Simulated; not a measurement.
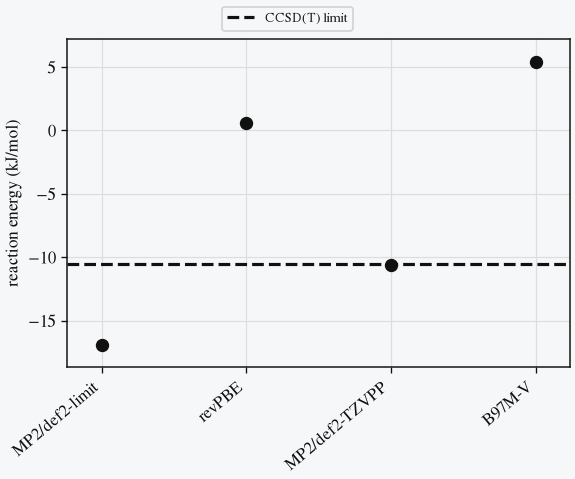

Electronic reaction energy of GaH₂S₂F ([F][Ga]([SH])[SH]) + H₂S (S) → GaH₃S₃ ([SH][Ga]([SH])[SH]) + HF (F) (SMILES in brackets) at several levels (functionals in def2-TZVPP unless a basis is named), isolated molecules at PBE0-D4 triple-zeta geometries, minima by their frequencies, no zero-point or thermal terms. The line is frozen-core CCSD(T) at the basis limit (MP2 extrapolated from triple and quadruple zeta, plus CCSD(T) less MP2 in a smaller set). No dispersion term is added to revPBE. The distance of MP2/def2-TZVPP to the limit includes basis error. The limit lies 6.3 kJ/mol from CCSD(T)/def2-TZVPP, so the line itself is uncertain by a part of that.

### Which level comes closest to the line (CCSD(T) limit), and which misses most?

Closest MP2/def2-TZVPP (−10.6 kJ/mol), against −10.5 kJ/mol; farthest B97M-V (5.4 kJ/mol).

### Give the values.

```tsv
level	kJ/mol	less CCSD(T) limit
MP2/def2-limit	−16.9	−6.4
revPBE	0.6	11.2
MP2/def2-TZVPP	−10.6	−0.1
B97M-V	5.4	16.0
CCSD(T) limit	−10.5	0.0
```

Caveats: no scalar relativity up to krypton; outer-core shells are correlated without core-valence functions, which makes the correlated values less sure.
